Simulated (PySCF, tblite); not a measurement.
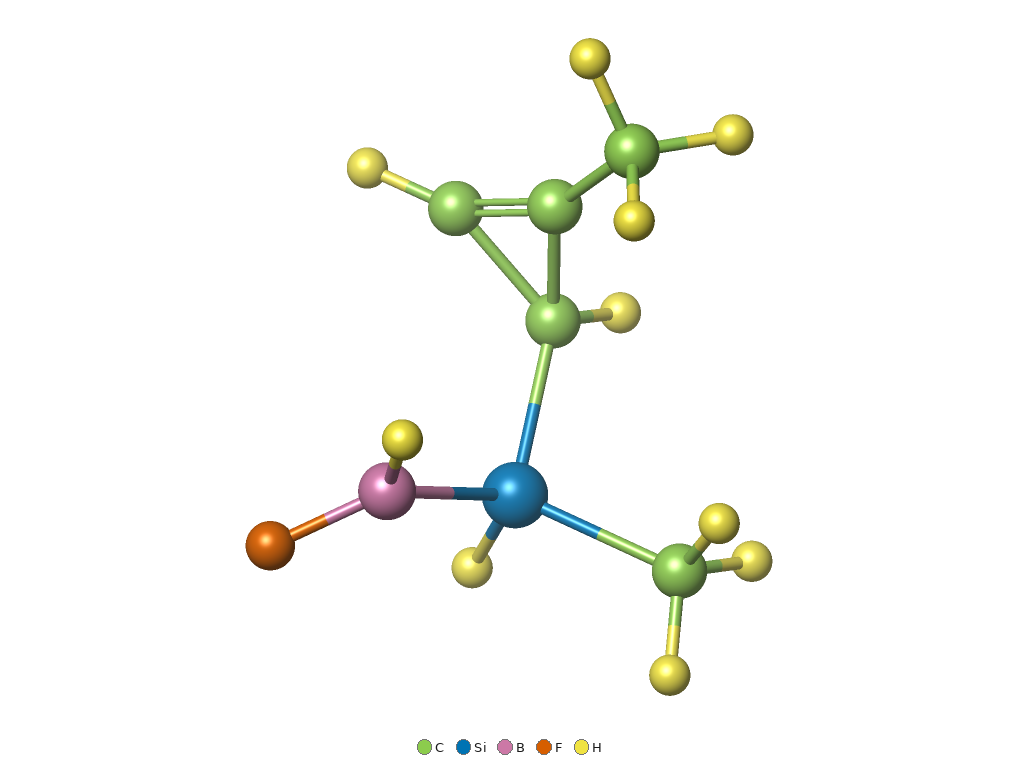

The picture shows a molecular structure as a ball-and-stick model. Multiple sticks mark multiple bonds (one Kekulé form).

Computed geometry: GFN2-xTB optimisation. A GFN2-xTB frequency run at this geometry shows a minimum.

What is the molecular formula?

C5H10BFSi, 18 atoms: 5 carbon, 10 hydrogen, 1 boron, 1 fluorine and 1 silicon.

Write the SMILES.

CC1=C[C@@H]1[Si@@H](C)BF

Name functional groups in it.

Among them: alkene, Si–H bond, B–H bond.

Count the bonded pairs by element.

8 C–H, 4 C–C, 2 C–Si, 1 B–Si, 1 B–F, 1 Si–H, 1 B–H.

The parts below concern this one geometry. Atoms keep their numbers from picture to picture.

Geometry

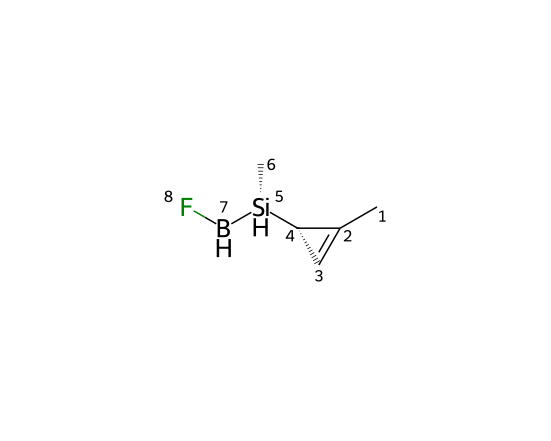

Skeletal drawing with numbered atoms; wedges and dashes mark any stereocentres. The configuration is that of a computed structure (GFN2-xTB).

Assign CIP descriptors.

C4: S; Si5: R.

Electronic properties

A GFN2-xTB frequency run at this geometry shows a minimum. Method: ωB97X-D/def2-SVPD, gas phase (PySCF 2.14.0). Excitations: vertical, linear response.

What does the calculation give?

- dipole moment: 2.07 D
- HOMO energy (Kohn–Sham orbital): −8.30 eV
- LUMO energy (Kohn–Sham orbital): 0.30 eV
- HOMO–LUMO gap: 8.61 eV
- mean static polarisability: 96.5 bohr³
- lowest vertical singlet excitation: 4.39 eV
- its oscillator strength: 0.013
- brightest of the 8 lowest singlets: 5.65 eV
- its oscillator strength: 0.05

NMR shielding

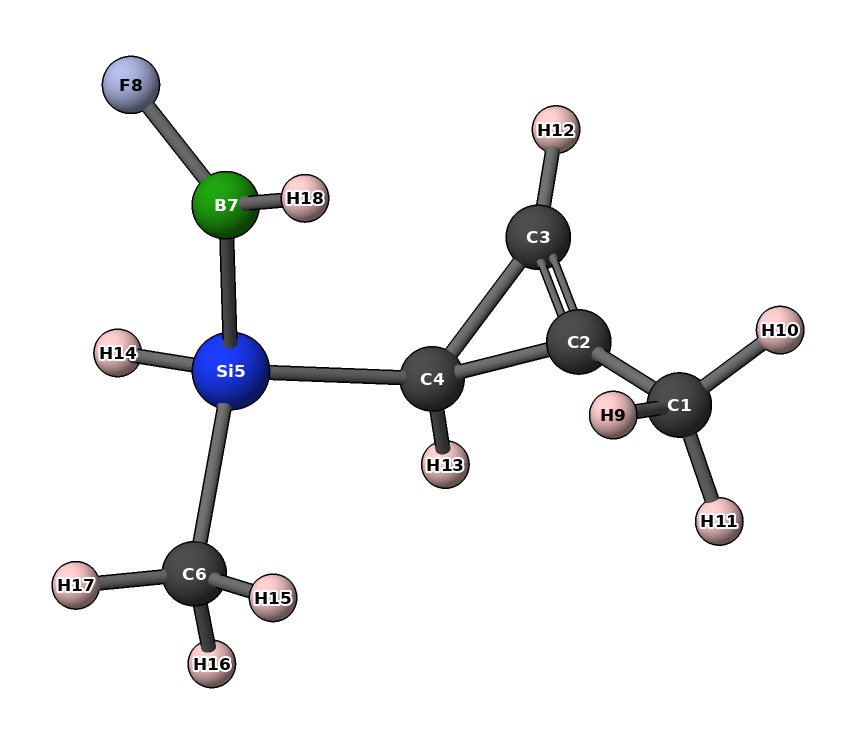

The questions are on isotropic NMR shieldings of the H atoms. A GFN2-xTB frequency run at this geometry shows a minimum. Properties computed with GIAO PBE0/pcSseg-1 NMR shielding, non-relativistic, gas phase (PySCF 2.14.0).

Which H atom is the most shielded (lowest chemical shift)?

H17 (31.76 ppm).

Which H atom is the least shielded (highest chemical shift)?

H12 (25.03 ppm).

How wide is the range of H shifts?

6.73 ppm.

Give the isotropic NMR shieldings of the H atoms atom by atom.

```json
{"atom": "H9", "σ (ppm)": "29.17"}
{"atom": "H10", "σ (ppm)": "29.06"}
{"atom": "H11", "σ (ppm)": "29.24"}
{"atom": "H12", "σ (ppm)": "25.03"}
{"atom": "H13", "σ (ppm)": "31.04"}
{"atom": "H14", "σ (ppm)": "27.69"}
{"atom": "H15", "σ (ppm)": "31.41"}
{"atom": "H16", "σ (ppm)": "31.36"}
{"atom": "H17", "σ (ppm)": "31.76"}
{"atom": "H18", "σ (ppm)": "25.39"}
```

Ring current

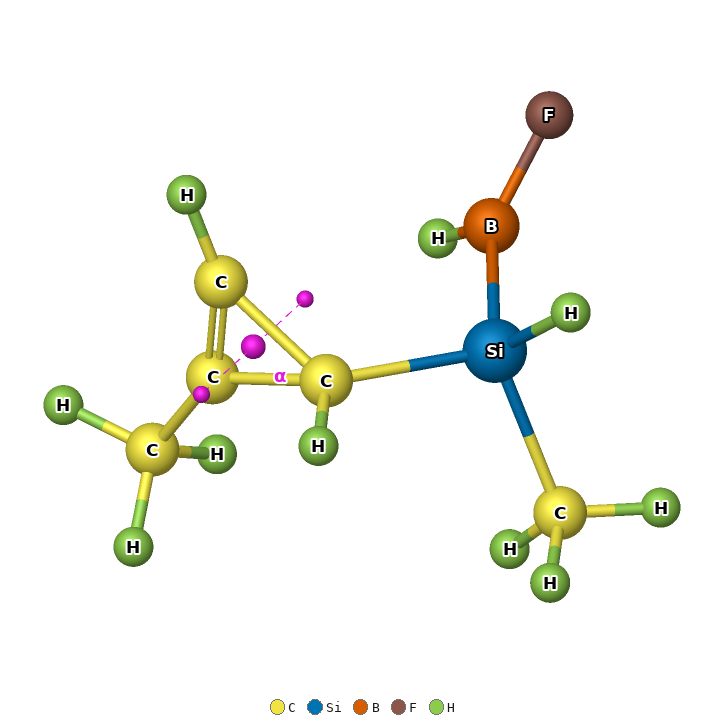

The small points mark where nucleus-independent chemical shifts (NICS) were computed: at the centre of each lettered ring and 1 Å above and below it. A GFN2-xTB frequency run at this geometry shows a minimum. Properties computed with GIAO PBE0/pcSseg-1 NMR shielding, non-relativistic, gas phase (PySCF 2.14.0).

Give NICS(0), NICS(1) and the out-of-plane component NICS(1)zz for each ring (means of the two sides).

| ring | members | NICS(0) | NICS(1) | NICS(1)zz |
| --- | --- | --- | --- | --- |
| α | C3 | −28.9 | −5.4 | −13.4 |

Values in ppm.

The geometry is semi-empirical. Around B, Si such bond lengths and angles can be off by a tenth of an ångström or more and by several degrees, and values that hang on the shape move with them.

Wall times with 18 atoms in the input: PBE0/pcSseg-1 NMR shielding in PySCF, 2.3 min; TDDFT wB97X-D/def2-SVPD in PySCF, 3.6 min. They ran on one thread of Intel Xeon at 2.5 GHz. Each time covers all that its run computed. The hosts were shared, so the times are rough.
